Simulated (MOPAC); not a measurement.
# Single-point calculation of Si₂H₄ClO₂F (charge +1)

The run: single-point calculation of Si₂H₄ClO₂F, charge +1, multiplicity 2. Method and program: PM6-D3, unrestricted, dispersion D3 (MOPAC 23.2.5).

The geometry was optimised with PM6-D3.

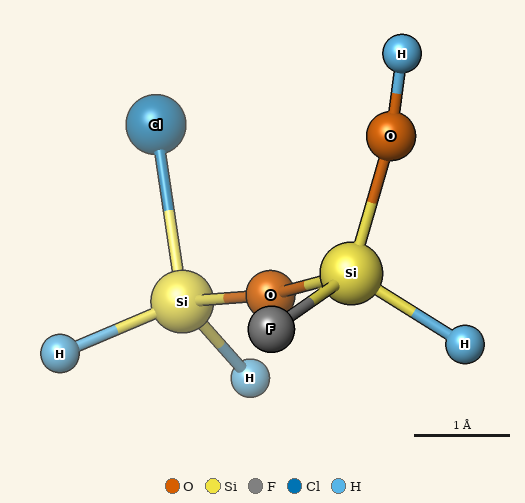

**Figure 1.** The structure as given in the input (ball-and-stick view, seen at a tilt). Bond lengths as drawn: Cl–Si 2.03 Å, F–Si 1.56 Å, H–O 0.90 Å, H–Si 1.41 to 1.45 Å and O–Si 1.54 to 1.65 Å.

Input file (input.mop)
```
PM6-D3 CHARGE=1 UHF DOUBLET DISP 1SCF AUX(PRECISION=6) T=10M THREADS=1
ClFH4O2Si2

O -1.201046 1 -0.020280 1 2.088987 1
Si -0.859994 1 -0.895905 1 0.863239 1
F -2.183635 1 -1.339006 1 0.162163 1
O 0.107310 1 -0.243159 1 -0.276998 1
Si 1.010028 1 0.570301 1 -1.388300 1
Cl 1.375287 1 2.469464 1 -0.755719 1
H -1.454300 1 0.572548 1 2.716709 1
H -0.235900 1 -2.058164 1 1.370333 1
H 0.248423 1 0.625033 1 -2.618406 1
H 2.268944 1 -0.134336 1 -1.512507 1
```

Machine: 1 thread of Arm Neoverse N1, 16 GiB of memory available, shared host.

Run as:
```bash
mopac input.mop
```

The program's output
```
MOPAC v23.2.5
PM6-D3 CALCULATION RESULTS

 *  PM6-D3     - CORRECT DISPERSION USING D3 METHOD
 *  DOUBLET    - SPIN STATE DEFINED AS A DOUBLET
 *  UHF        - UNRESTRICTED HARTREE-FOCK CALCULATION
 *
 *
 *
 *                 CHARGE ON SYSTEM = +1
 *
 *
 *
 *  1SCF       - DO 1 SCF AND THEN STOP
 *  THREADS=1  - MULTI-THREADING NOT USED
 *  AUX        - OUTPUT AUXILIARY INFORMATION
 *  DISP       - PRINT DISPERSION AND HYDROGEN BOND ENERGIES
PM6-D3 CHARGE=1 UHF DOUBLET DISP 1SCF AUX(PRECISION=6) T=10M THREADS=1
 ClFH4O2Si2

   ATOM   CHEMICAL          X               Y               Z
  NUMBER   SYMBOL      (ANGSTROMS)     (ANGSTROMS)     (ANGSTROMS)

     1       O         -1.20104600  *  -0.02028000  *   2.08898700  *
     2      Si         -0.85999400  *  -0.89590500  *   0.86323900  *
     3       F         -2.18363500  *  -1.33900600  *   0.16216300  *
     4       O          0.10731000  *  -0.24315900  *  -0.27699800  *
     5      Si          1.01002800  *   0.57030100  *  -1.38830000  *
     6      Cl          1.37528700  *   2.46946400  *  -0.75571900  *
     7       H         -1.45430000  *   0.57254800  *   2.71670900  *
     8       H         -0.23590000  *  -2.05816400  *   1.37033300  *
     9       H          0.24842300  *   0.62503300  *  -2.61840600  *
    10       H          2.26894400  *  -0.13433600  *  -1.51250700  *

          CARTESIAN COORDINATES

    NO.       ATOM           X           Y           Z

     1         O         -1.2010     -0.0203      2.0890
     2        Si         -0.8600     -0.8959      0.8632
     3         F         -2.1836     -1.3390      0.1622
     4         O          0.1073     -0.2432     -0.2770
     5        Si          1.0100      0.5703     -1.3883
     6        Cl          1.3753      2.4695     -0.7557
     7         H         -1.4543      0.5725      2.7167
     8         H         -0.2359     -2.0582      1.3703
     9         H          0.2484      0.6250     -2.6184
    10         H          2.2689     -0.1343     -1.5125

           Empirical Formula: H4 O2 Si2 F Cl  =    10 atoms

      MOLECULAR POINT GROUP   :   C1

 DOUBLET STATE CALCULATION

          UHF CALCULATION, NO. OF ALPHA ELECTRONS =   19
                           NO. OF BETA  ELECTRONS =   18

 -------------------------------------------------------------------------------
 PM6-D3 CHARGE=1 UHF DOUBLET DISP 1SCF AUX(PRECISION=6) T=10M THREADS=1
 ClFH4O2Si2

     1SCF WAS SPECIFIED, SO BFGS WAS NOT USED
     SCF FIELD WAS ACHIEVED

                              PM6-D3 CALCULATION

          FINAL HEAT OF FORMATION =        -83.48882 KCAL/MOL =    -349.31723 KJ/MOL

          TOTAL ENERGY            =     -34737.40988 KCAL/MOL = ELECTRONIC ENERGY + CORE-CORE REPULSION
          ENERGY OF ATOMS         =      34656.43773 KCAL/MOL
                              SUM =        -80.97215 KCAL/MOL
          DISPERSION ENERGY       =         -2.43831 KCAL/MOL
          H-BOND ENERGY           =         -0.07836 KCAL/MOL
                              SUM =        -83.48882 KCAL/MOL = FINAL HEAT OF FORMATION

          TOTAL ENERGY            =      -1506.35666 EV
          ELECTRONIC ENERGY       =      -4236.31457 EV
          CORE-CORE REPULSION     =       2729.95791 EV
          COSMO AREA              =        156.54 SQUARE ANGSTROMS
          COSMO VOLUME            =        151.70 CUBIC ANGSTROMS

          IONIZATION POTENTIAL    =         15.512559 EV
          ALPHA SOMO LUMO (EV)    =        -15.529 -5.362
          BETA  SOMO LUMO (EV)    =        -15.513-10.305
          NO. OF ALPHA ELECTRONS  =         19
          NO. OF BETA  ELECTRONS  =         18
          MOLECULAR WEIGHT        =        146.6528         POINT GROUP:  C1

          MOLECULAR DIMENSIONS (Angstroms)

            Atom       Atom       Distance
            H    10    H     7     5.67878
           Cl     6    H     8     4.82754
            F     3    H     7     2.30317

          SCF CALCULATIONS        =          1

          WALL-CLOCK TIME         =      0.070 SECONDS
          COMPUTATION TIME        =      0.074 SECONDS

   ATOM   CHEMICAL          X               Y               Z
  NUMBER   SYMBOL      (ANGSTROMS)     (ANGSTROMS)     (ANGSTROMS)

     1       O         -1.20104600  *  -0.02028000  *   2.08898700  *
     2      Si         -0.85999400  *  -0.89590500  *   0.86323900  *
     3       F         -2.18363500  *  -1.33900600  *   0.16216300  *
     4       O          0.10731000  *  -0.24315900  *  -0.27699800  *
     5      Si          1.01002800  *   0.57030100  *  -1.38830000  *
     6      Cl          1.37528700  *   2.46946400  *  -0.75571900  *
     7       H         -1.45430000  *   0.57254800  *   2.71670900  *
     8       H         -0.23590000  *  -2.05816400  *   1.37033300  *
     9       H          0.24842300  *   0.62503300  *  -2.61840600  *
    10       H          2.26894400  *  -0.13433600  *  -1.51250700  *

                             CARTESIAN COORDINATES

   1    O       -1.201046000    -0.020280000     2.088987000
   2   Si       -0.859994000    -0.895905000     0.863239000
   3    F       -2.183635000    -1.339006000     0.162163000
   4    O        0.107310000    -0.243159000    -0.276998000
   5   Si        1.010028000     0.570301000    -1.388300000
   6   Cl        1.375287000     2.469464000    -0.755719000
   7    H       -1.454300000     0.572548000     2.716709000
   8    H       -0.235900000    -2.058164000     1.370333000
   9    H        0.248423000     0.625033000    -2.618406000
  10    H        2.268944000    -0.134336000    -1.512507000

           Empirical Formula: H4 O2 Si2 F Cl  =    10 atoms

      MOLECULAR POINT GROUP   :   C1

          ALPHA EIGENVALUES
 -43.88786 -34.57849 -34.13076 -31.46687 -25.32676 -23.94261 -21.14150 -20.09824
 -19.88869 -19.19300 -19.02339 -18.68615 -18.17053 -18.06555 -17.67784 -17.22144
 -16.97932 -16.90834 -15.52876  -5.36158  -5.12671  -4.51698  -4.40315  -3.77449
  -3.60372  -2.46977  -2.32127  -2.15610  -1.94489  -1.55117  -1.27426  -1.20206
  -1.05228   0.04576   1.24895   1.35601   2.20754   3.03265  80.14811  80.17660
  80.46141  80.70214  80.75051

           BETA EIGENVALUES
 -43.88747 -34.50844 -34.07571 -30.31934 -25.08539 -23.53181 -20.62826 -19.76508
 -19.69765 -19.14074 -19.00763 -18.47113 -17.73939 -17.40205 -17.07408 -16.73908
 -16.62215 -15.51256 -10.30525  -5.32592  -5.14261  -4.34988  -4.15512  -3.80208
  -3.58202  -2.34551  -2.31334  -2.14515  -1.58097  -1.29946  -1.08466  -1.05053
  -0.64970   0.07764   1.26286   1.36099   2.20517   3.03268  80.30989  80.47341
  80.49751  81.01049  81.01171

              NET ATOMIC CHARGES AND DIPOLE CONTRIBUTIONS

  ATOM NO.   TYPE          CHARGE      No. of ELECS.   s-Pop       p-Pop       d-Pop
    1          O          -0.424282        6.4243     1.54023     4.88405
    2         Si           0.564908        3.4351     0.95105     1.10487     1.37917
    3          F          -0.261845        7.2618     1.92829     5.33355
    4          O          -0.471071        6.4711     1.60807     4.86300
    5         Si           0.839298        3.1607     1.08323     1.25830     0.81918
    6         Cl           0.046309        6.9537     1.99403     4.95697     0.00269
    7          H           0.365399        0.6346     0.63460
    8          H           0.069437        0.9306     0.93056
    9          H           0.138022        0.8620     0.86198
   10          H           0.133825        0.8662     0.86617
 DIPOLE           X         Y         Z       TOTAL
 POINT-CHG.     6.157     1.776    -4.428     7.789
 HYBRID        -0.762     1.013    -0.306     1.304
 SUM            5.395     2.789    -4.735     7.701

          ATOMIC ORBITAL ELECTRON POPULATIONS

     Atom    s        px        py        pz      x^2-y^2     xz        z^2       yz        xy
    1  O   1.54023   1.74514   1.60125   1.53766
    2 Si   0.95105   0.32854   0.42408   0.35225   0.23558   0.30922   0.26547   0.27814   0.29077
    3  F   1.92829   1.69150   1.82213   1.81993
    4  O   1.60807   1.61364   1.65292   1.59644
    5 Si   1.08323   0.44656   0.38842   0.42331   0.18301   0.14623   0.16608   0.13934   0.18451
    6 Cl   1.99403   1.69753   1.47574   1.78370   0.00088   0.00014   0.00035   0.00072   0.00061
    7  H   0.63460
    8  H   0.93056
    9  H   0.86198
   10  H   0.86617

                    (SZ)    =    0.500000
                    (S**2)  =    0.771748

          ATOMIC ORBITAL SPIN POPULATIONS

    Atom   Total    s     px     py     pz   x^2-y^2  xz     z^2    yz     xy
         Atomic
    1  O -0.0001  0.000 -0.000 -0.000 -0.000
    2 Si -0.0037 -0.000 -0.000 -0.001 -0.001  0.000 -0.001 -0.000  0.000 -0.001
    3  F  0.0002  0.000  0.000 -0.000  0.000
    4  O  0.0307  0.001  0.020  0.003  0.007
    5 Si  0.0748 -0.074  0.038 -0.001 -0.002 -0.008  0.046  0.060 -0.004  0.021
    6 Cl  0.2470  0.000  0.176  0.016  0.055 -0.000 -0.000 -0.000 -0.000 -0.000
    7  H  0.0000  0.000
    8  H -0.0008 -0.001
    9  H  0.3308  0.331
   10  H  0.3211  0.321

 *                    *
 * JOB ENDED NORMALLY *
 *                    *

 TOTAL JOB TIME:             0.08 SECONDS

 == MOPAC DONE ==
```

Summary

| quantity | value |
| --- | --- |
| outcome | converged |
| total energy | −55.357586 hartree |
| dispersion energy | −0.003886 hartree |
| heat of formation | −83.49 kcal/mol |
| basis functions | 43 |
| ⟨S²⟩ | 0.772 |
| peak memory | 0.074 GiB |

Remarks

MOPAC's energies along a path are heats of formation.
